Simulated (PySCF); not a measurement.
# Ba⁺: atomic calculation

Ba⁺, configuration 1s2 2s2 2p6 3s2 3p6 3d10 4s2 4p6 4d10 5s2 5p6 6p1, multiplicity 2. Computed at this level: unrestricted wB97X-V, def2-TZVPPD with ECP46, scalar-relativistic core potential (PySCF).

## The input
```python
from pyscf import gto, scf, dft, mp, cc
mol = gto.M(atom="Ba 0 0 0", charge=1, spin=1, symmetry="D2h",
            basis="def2-TZVPPD",
            ecp="def2-TZVPPD")
mf = dft.UKS(mol, xc="WB97X_V")
mf.irrep_nelec = {'Ag': (1, 1), 'B1u': (1, 1), 'B2u': (2, 1), 'B3u': (1, 1)}
mf.kernel()
```

The script is an equivalent of what the driver set up; the driver started from orbitals of its own, so the log can be shorter than this script's would be, and it computed the properties (radii, ⟨L²⟩, response) afterwards. It held the occupations shell by shell, which the script's counts by irreducible representation don't always enforce.

Hardware: 1 CPU thread, shared host.

## Log (extracts)
```
damping factor = 0
level_shift factor = 0
DIIS = <class 'pyscf.scf.diis.CDIIS'>
diis_start_cycle = 1
diis_space = 10
diis_damp = 0
SCF conv_tol = 1e-09
SCF conv_tol_grad = None
number electrons alpha = 5  beta = 4
XC functionals = WB97X_V
    N. Mardirossian and M. Head-Gordon.,  Phys. Chem. Chem. Phys. 16, 9904-9924 (2014)
NLC functional = WB97X_V
cycle= 1 E= -25.1464392970077  delta_E= -0.00111  |g|= 0.00331  |ddm|= 0.213
cycle= 2 E= -25.1464617770484  delta_E= -2.25e-05  |g|= 0.000857  |ddm|= 0.0404
cycle= 3 E= -25.1464663010525  delta_E= -4.52e-06  |g|= 0.000287  |ddm|= 0.0212
cycle= 4 E= -25.1464669022973  delta_E= -6.01e-07  |g|= 2.28e-05  |ddm|= 0.0109
cycle= 5 E= -25.1464669050604  delta_E= -2.76e-09  |g|= 8.32e-06  |ddm|= 0.000488
cycle= 6 E= -25.1464669055748  delta_E= -5.14e-10  |g|= 1.44e-06  |ddm|= 9.2e-05
converged SCF energy = -25.1464669055748  <S^2> = 0.75000437  2S+1 = 2.0000044
```

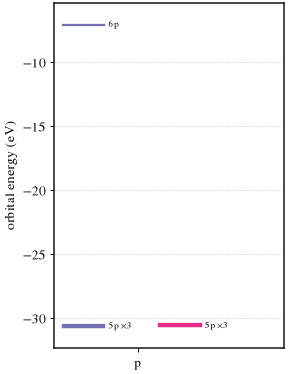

Fig. 1: Orbital energies of the mean field, from the top down to −30.7 eV, by angular momentum, α spin at the left of each column and β at the right; ×n counts the orbitals under one label. The highest filled orbital is 6p α at −7.05 eV, the lowest empty one s α at −6.22 eV.

## Key numbers

- outcome: converged
- total energy (valence electrons, under a core potential): −25.146467 hartree
- ⟨S²⟩: 0.750
- ⟨L²⟩: 2.00
- SCF iterations: 6
- CPU time: 1.7 s (integrals apart)

## Notes

This is not the ground configuration of the species. Limits: unstable response matrix: no polarizability.
